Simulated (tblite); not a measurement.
C₈H₁₀BN: frequency calculation

C₈H₁₀BN, computed with GFN2-xTB harmonic vibrations, gas phase (tblite 0.8.0).

It belongs to a series of runs on one base structure; here: constitutional isomer.

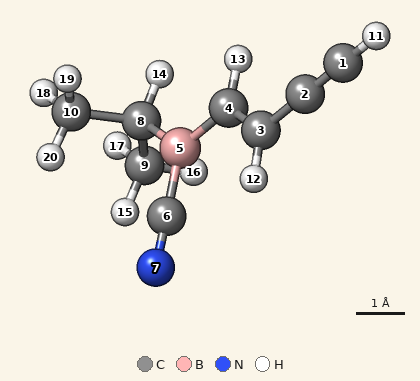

**Figure 1.** The structure as given in the input (ball-and-stick view, seen at a tilt; atoms are numbered from 1 in the order of the input). Bond lengths as drawn: B–C 1.52 to 1.59 Å, C–C 1.20 to 1.54 Å, C–H 1.05 to 1.10 Å and C–N 1.15 Å.

The input
```
{"job": {"kind": "ir", "xc": "GFN2-xTB", "basis": "xTB"}, "charge": 0, "multiplicity": 1}
C      4.862450    -0.430657    -0.593508
C      3.698578    -0.207878    -0.802937
C      2.340642     0.049037    -1.044394
C      1.371873    -0.101705    -0.116706
B     -0.112362     0.183736    -0.391968
C     -0.535102     0.638104    -1.781723
N     -0.865986     0.975269    -2.829942
C     -1.250055    -0.020155     0.701575
C     -2.170023     1.202875     0.819890
C     -2.089772    -1.251021     0.315644
H      5.878860    -0.621024    -0.414892
H      2.099902     0.387702    -2.045759
H      1.685616    -0.440526     0.865533
H     -0.821803    -0.211943     1.692217
H     -2.656844     1.411091    -0.130979
H     -1.601429     2.083454     1.113023
H     -2.940170     1.028223     1.569787
H     -2.873515    -1.416901     1.052816
H     -1.469142    -2.143812     0.265655
H     -2.556868    -1.103191    -0.656064
```

The first line tells a small driver script what to run in tblite; the rest is the geometry in Å.

Command:
```bash
OMP_NUM_THREADS=1 python <driver script> task.json out
```

Log
```
mode    cm-1     km/mol
  1      -8.2      0.44
  2      63.1      0.63
  3      73.4      1.74
  4      92.5      1.30
  5     106.1      3.23
  6     137.7      1.04
  7     178.8      0.12
  8     214.3      0.72
  9     241.0      0.11
 10     262.7      7.02
 11     272.5      8.97
 12     339.3      3.89
 13     355.7      0.13
 14     415.2      0.77
 15     445.0      3.53
 16     562.8     36.80
 17     573.3     11.68
 18     637.6     12.70
 19     639.9      1.86
 20     699.7      9.58
 21     787.2     11.34
 22     918.4      2.15
 23     948.1      4.94
 24     987.5     22.90
 25     995.5     67.96
 26     998.6     19.76
 27    1034.3      9.86
 28    1096.5     10.21
 29    1108.6     39.47
 30    1173.4     10.58
 31    1189.0    105.65
 32    1229.8     42.83
 33    1290.4      4.34
 34    1299.3     14.07
 35    1319.0     19.78
 36    1404.0      0.82
 37    1419.6      0.56
 38    1499.4      0.76
 39    1500.0      1.53
 40    1507.6      4.42
 41    1510.9      2.59
 42    1582.3    222.01
 43    2229.3     39.92
 44    2334.9     33.84
 45    2923.5     55.38
 46    3011.5      5.95
 47    3015.8     93.55
 48    3022.2     29.16
 49    3026.0     21.61
 50    3028.4      8.66
 51    3031.1     34.95
 52    3032.6     39.20
 53    3040.5     61.99
 54    3392.0      6.78
```

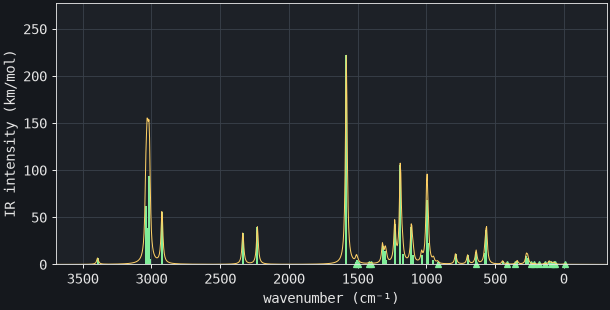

**Figure 2.** Harmonic infrared spectrum, unscaled: sticks (degenerate modes added up, dark ones marked on the axis) with a Lorentzian envelope of 16 cm⁻¹ full width, scaled to the tallest stick; imaginary modes are drawn at negative wavenumbers. 54 modes from 8i to 3392 cm⁻¹, 1 imaginary beyond 8i (8i cm⁻¹): not a clean minimum; so soft a mode can be a shallow saddle, an incomplete relaxation or noise of the force constants. The strongest line is at 1582 cm⁻¹ (222 km/mol).

Summary

```tsv
quantity	value
outcome	converged
total energy	−713.6602 eV
zero-point energy	97.4940 kcal/mol
hardware	1 CPU thread, shared host
wall time	2.6 s
peak memory	0.18 GiB
```

Hardware used: one thread of Intel Xeon at 2.5 GHz. The machine was shared with other jobs.
